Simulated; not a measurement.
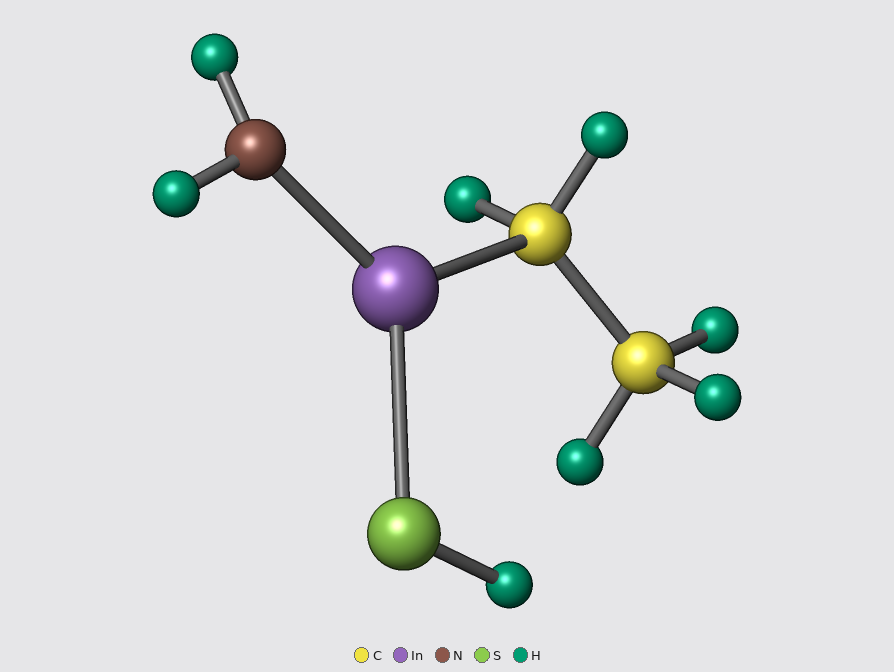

Simulated data, not a measurement (program: the program).

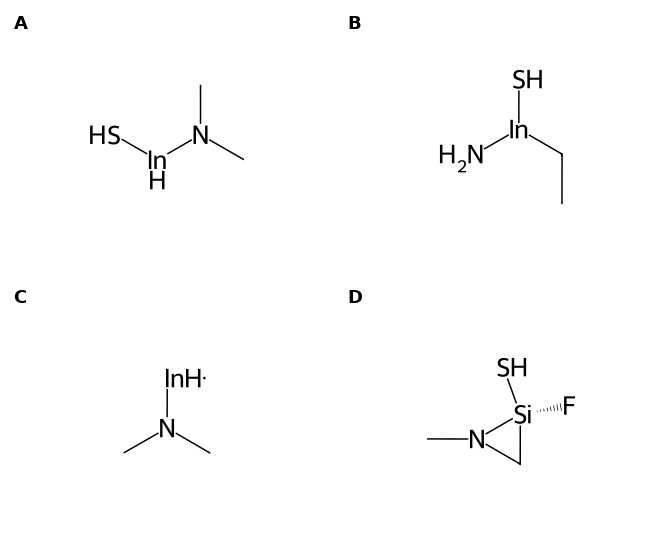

**Which structural formula matches the 3D model?**

B, `C[CH2][In]([NH2])[SH]`.

Timing: 4 timed runs behind this needed 22 to 64 s of wall time each, on 2 threads of AMD EPYC 7R13, plus one NVIDIA H100 GPU for 2 of the runs. Shared hosts and GPUs; development build.
